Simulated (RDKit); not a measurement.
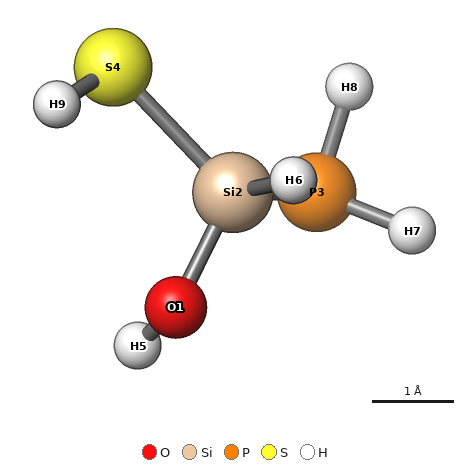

The input geometry (ball-and-stick view, seen at a tilt; atoms are numbered from 1 in the order of the input). Bond lengths as drawn: H–O 0.95 Å, H–P 1.38 Å, H–S 1.32 Å, H–Si 1.45 Å, O–Si 1.62 Å, P–Si 2.24 Å and S–Si 2.16 Å.

SiPH$_{5}$SO: geometry relaxation

System: SiPH$_{5}$SO, SMILES O[SiH](P)S.
Method: MMFF94 (RDKit 2026.09.1).

The geometry comes from this level: GFN2-xTB.

### Input (ff.py)
```python
# MMFF94 minimise with RDKit
import json
import numpy as np
from rdkit import Chem
from rdkit.Chem import AllChem

mol = Chem.MolFromMolFile("mol.sdf", removeHs=False)
symbols = [a.GetSymbol() for a in mol.GetAtoms()]
start = mol.GetConformer().GetPositions().copy()

props = AllChem.MMFFGetMoleculeProperties(mol, mmffVariant="MMFF94")
ff = AllChem.MMFFGetMoleculeForceField(mol, props)
e0 = ff.CalcEnergy()
print(f"start   E = {e0:.5f} kcal/mol")
path, flag, n = [], 1, 0
while flag and n < 2000:
    flag = ff.Minimize(maxIts=50, forceTol=0.0001)
    n += 50
    path.append((n, ff.CalcEnergy(), mol.GetConformer().GetPositions().tolist()))
    print(f"{n:5d}   E = {path[-1][1]:.5f} kcal/mol")
print("converged" if flag == 0 else "iteration limit reached")
final = mol.GetConformer().GetPositions()
for a, p in zip(symbols, final):
    print(f"{a:<2} {p[0]:11.5f} {p[1]:11.5f} {p[2]:11.5f}")
print(f"energy gained {e0 - path[-1][1]:.4f} kcal/mol")
json.dump(dict(symbols=symbols, start=start.tolist(), start_energy=e0, energy=path[-1][1], final=final.tolist(), path=path, success=flag == 0), open("results.json", "w"))
```

### File mol.sdf
```

     RDKit          3D

  9  8  0  0  0  0  0  0  0  0999 V2000
   -1.5191    0.7402    0.4554 O   0  0  0  0  0  0  0  0  0  0  0  0
    0.0002    0.1815    0.3336 Si  0  0  1  0  0  4  0  0  0  0  0  0
    0.0386   -1.7265   -0.8338 P   0  0  0  0  0  0  0  0  0  0  0  0
    1.2263    1.6023   -0.7457 S   0  0  0  0  0  0  0  0  0  0  0  0
   -2.1360    0.7358   -0.2733 H   0  0  0  0  0  0  0  0  0  0  0  0
    0.4027    0.2001    1.7313 H   0  0  0  0  0  0  0  0  0  0  0  0
   -0.1494   -2.5296    0.2774 H   0  0  0  0  0  0  0  0  0  0  0  0
    1.4125   -1.8711   -0.8024 H   0  0  0  0  0  0  0  0  0  0  0  0
    0.7243    2.6673   -0.1424 H   0  0  0  0  0  0  0  0  0  0  0  0
  2  1  1  0
  3  2  1  0
  4  2  1  0
  5  1  1  0
  2  6  1  1
  7  3  1  0
  8  3  1  0
  9  4  1  0
M  END
$$$$
```

Hardware: 1 thread of Intel Xeon (Granite Rapids), 176 GiB of memory available, shared host.

Command:
```bash
python ff.py
```

### What the program printed
```
start   E = -47.96669 kcal/mol
   50   E = -52.79735 kcal/mol
converged
O     -1.57778     0.65102     0.42111
Si     0.01350     0.22286     0.29644
P      0.09125    -1.70091    -0.76254
S      0.96403     1.71769    -0.87749
H     -2.05167     0.71357    -0.42300
H      0.63893     0.13506     1.63239
H     -0.31931    -2.51660     0.31657
H      1.47241    -1.94695    -0.58793
H      0.76874     2.72425    -0.01544
energy gained 4.8307 kcal/mol
```

### Key numbers

```tsv
quantity	value
outcome	converged
total energy	−0.084138 hartree
peak memory	0.071 GiB
```

Time and hardware: the RDKit run behind this (9 atoms in its input) took 0.14 s of wall time on one thread of Intel Xeon 6975P-C (Granite Rapids). The machine was shared, so the time is rough.
